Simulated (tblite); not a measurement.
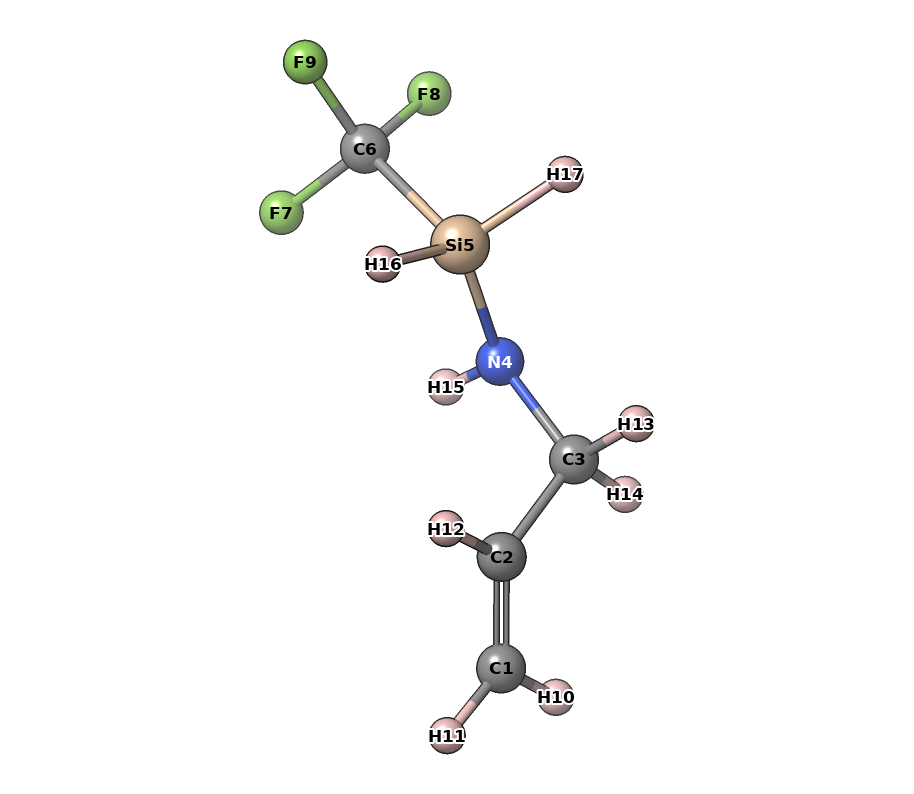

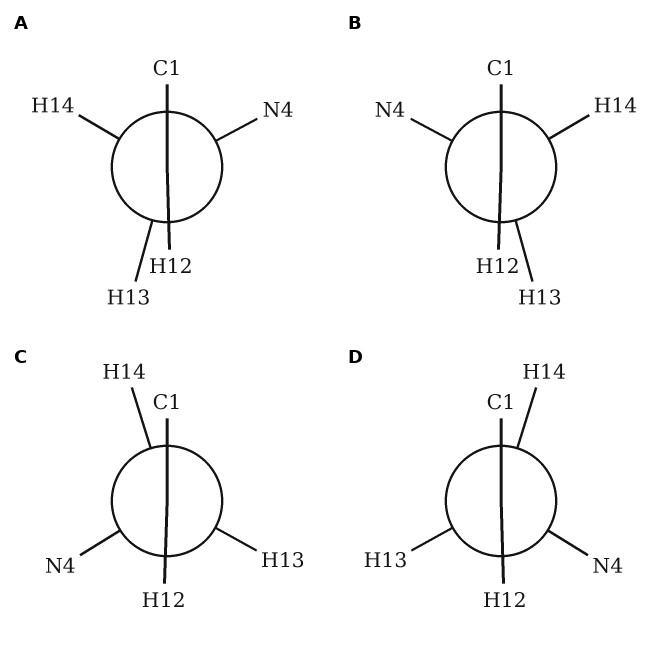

Depth is shown by fading: the farther an atom, the more it takes the colour of the background. Bonds that would overlap in a projection are set slightly apart. Computed geometry: GFN2-xTB optimisation. A GFN2-xTB frequency run at this geometry shows a minimum.

Q: Which Newman projection shows the view along C2–C3, with C2 in front?

A: D. The torsion angle C1–C2–C3–N4 is 122°, anticlinal.

The GFN2-xTB harmonic vibrations run behind this (17 atoms in its input) took 1.1 s of wall time on one thread of Arm Neoverse N1, with a peak memory of 0.18 GiB. The host was shared, so the time is rough.
